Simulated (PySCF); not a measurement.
# C4H7OSi (doublet): what the fields show

Input file:

```
{"job": {"kind": "epr", "basis": "pcH-1"}, "charge": 0, "multiplicity": 2}
C      2.452892     1.461983     0.194199
C      1.718151     0.510985     0.155792
Si     0.569732    -0.943130     0.112719
O      0.398222    -1.552243    -1.384770
C     -1.145397    -0.280350     0.760517
C     -1.682790     0.648192    -0.222109
H      3.098818     2.292326     0.227881
H      1.086135    -2.084131     0.856031
H     -0.075409    -1.082929    -2.066980
H     -1.799265    -1.141200     0.898925
H     -0.983928     0.199781     1.723656
H     -2.250798     0.291194    -1.060564
H     -1.390750     1.680008    -0.213025
```

Command:

```sh
OMP_NUM_THREADS=1 python probes_run.py task.json out
```

Geometry: GFN2-xTB.

Method: UKS B3LYP, pcH-1 on C H O Si, non-relativistic, mean-field spin-orbit, GIAO (PySCF).

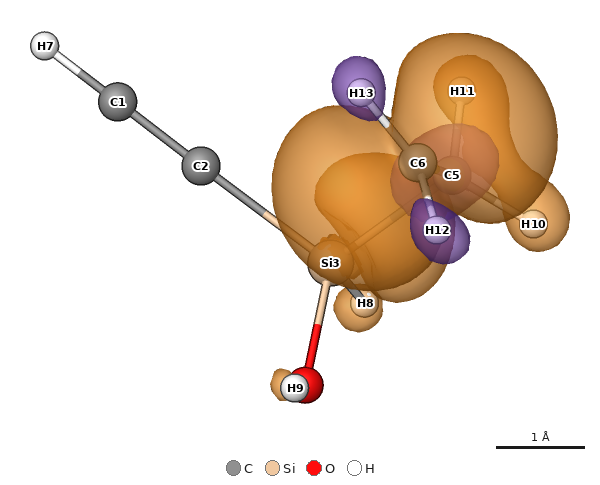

Figure 1. Isosurfaces of the spin density (α minus β) at +0.015 (orange) and −0.015 e/Å³ (purple), seen at an oblique angle.

Q: Describe the spin distribution.

A: The unpaired spin (1 electron) lies mostly on C6 (about 0.7), Si3 (about 0.1) and C5 (about 0.1), in electrons by Hirshfeld's partition.

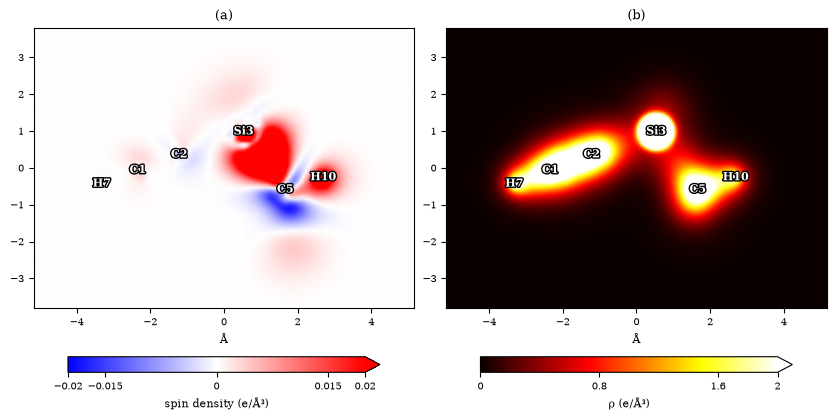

Figure 2. (a) spin density (α minus β); (b) total electron density on the plane of atoms C2, Si3 and C5.

Q: Interpret the plot.

A:
- The plane passes through C, Si and H nuclei.
- C–C (1.20 Å): the density is about 2.8 e/Å³ at the midpoint.
- C–Si (1.85 Å): ρ at the midpoint is about 0.93 e/Å³.
- C–Si (1.95 Å): the density is about 0.86 e/Å³ at the midpoint.
- C–H (1.05 Å): the density is about 2.2 e/Å³ at the midpoint.

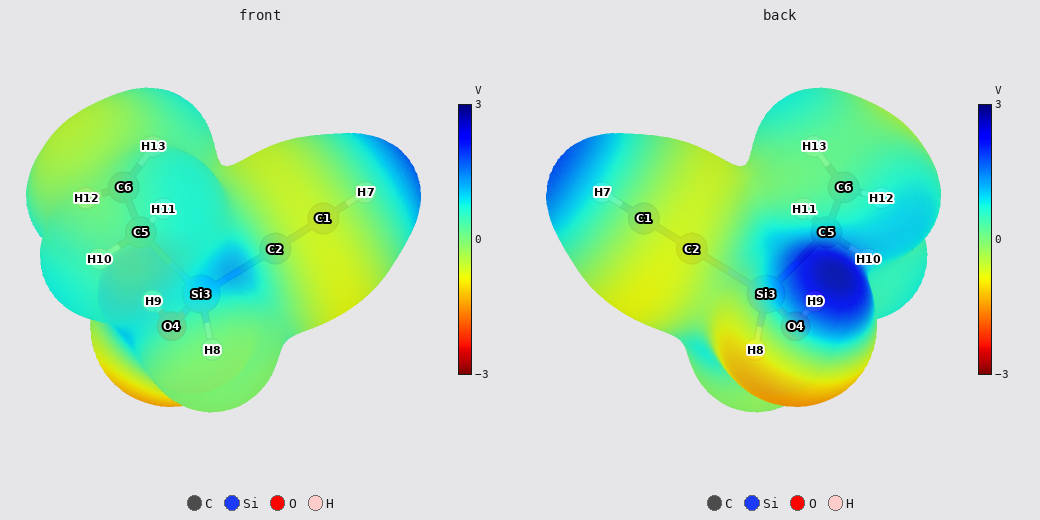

Figure 3. The electrostatic potential painted on the density surface at 0.002 e/bohr³, seen from the front and from behind; red is negative and blue positive.

Q: Describe the electrostatic potential map.

A: The most negative region (about −1.5 V, or −35 kcal/mol for a unit charge) lies over O4, the most positive (about +2.6 V, or +60 kcal/mol for a unit charge) over H9. O4 is a likely acceptor of a hydrogen bond.

Cost: the PySCF run behind this (13 atoms in its input) needed 44 s of wall time on one thread of Arm Neoverse V1, with a peak memory of 0.88 GiB. The host was shared with other jobs, which can slow a run.
